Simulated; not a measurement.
# Emission and its phonon sideband, S = 15.9

A model of a colour centre with displaced harmonic modes; the modes are chosen for illustration and stand for no material. The left panel shows three vibrations and how strongly an electronic transition excites each, the right one the spectrum that follows, at 200 K and 400 K. The transition without any vibration lies at 3.494 eV (dashed).

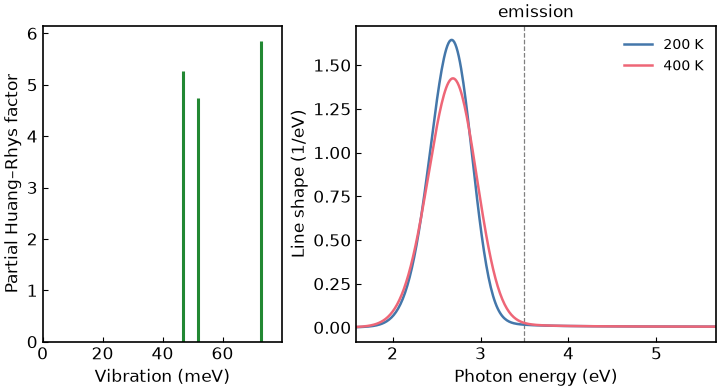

The Huang–Rhys factors add up to 15.86, the mean number of quanta that the transition leaves behind at low temperature. The mode at 72.7 meV carries the largest part of the relaxation energy, which is 0.92 eV in all. At absolute zero the zero-phonon line has a share exp(−15.86) = 1.3 × 10⁻⁷ of the line shape, before the factor of the photon energy that emission and absorption add, so the spectrum is all sideband. From 200 K to 400 K the emission's width at half height goes from 546 to 637 meV.

Values given without a source come from calculations.

Run time: 1.2 s on 1 thread of Arm Neoverse N1, shared host (sum-sidebands (post-processing)).
